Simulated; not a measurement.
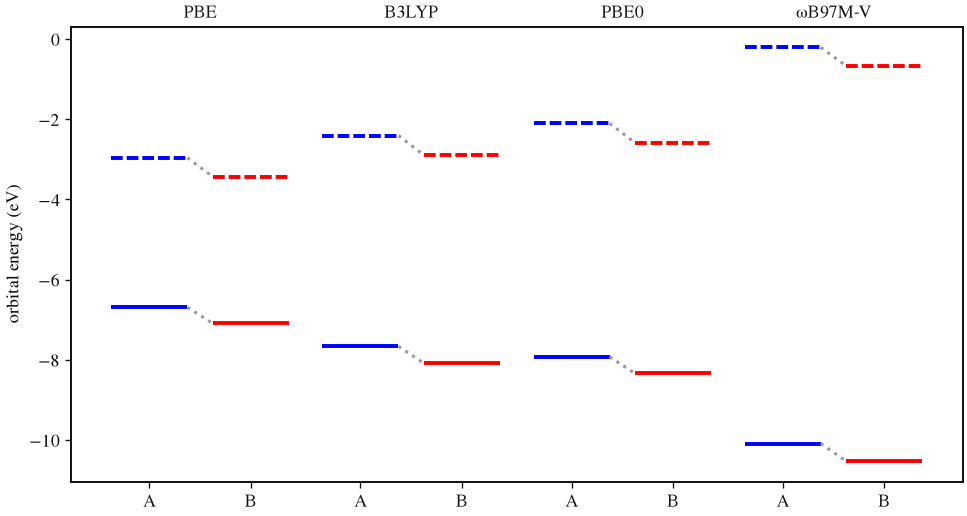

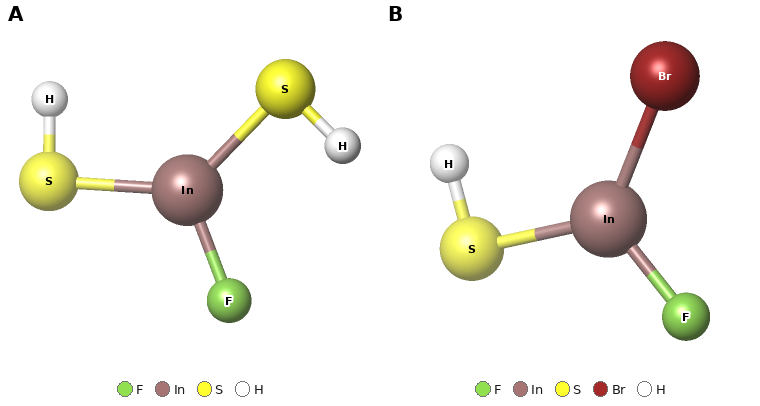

One change: A, InH₂S₂F (SMILES [F][In]([SH])[SH]), becomes B, InHSBrF (SMILES [F][In]([SH])[Br]). SH on In is replaced by Br. HOMO (solid) and LUMO (dashed) computed in def2-TZVPP at PBE0-D4/def2-TZVP geometries, both minima by their frequencies, gas phase.

### What does the change do to HOMO and LUMO?

PBE: the HOMO falls by 0.40 eV, the LUMO falls by 0.47 eV, and the separation goes from 3.73 to 3.66 eV. B3LYP: the HOMO falls by 0.42 eV, the LUMO falls by 0.49 eV, and the separation goes from 5.26 to 5.19 eV. PBE0: the HOMO falls by 0.41 eV, the LUMO falls by 0.48 eV, and the separation goes from 5.82 to 5.75 eV. ωB97M-V: the HOMO falls by 0.44 eV, the LUMO falls by 0.46 eV, and the separation goes from 9.88 to 9.86 eV.

### Do the functionals agree on the effect?

They agree on the direction for both levels; the HOMO shift lies between −0.44 and −0.40 eV and the LUMO shift between −0.49 and −0.46 eV, while the separations themselves differ by up to 6.2 eV between functionals.

Note: core potentials past krypton; spin-orbit coupling is left out, and with In it can shift these values.
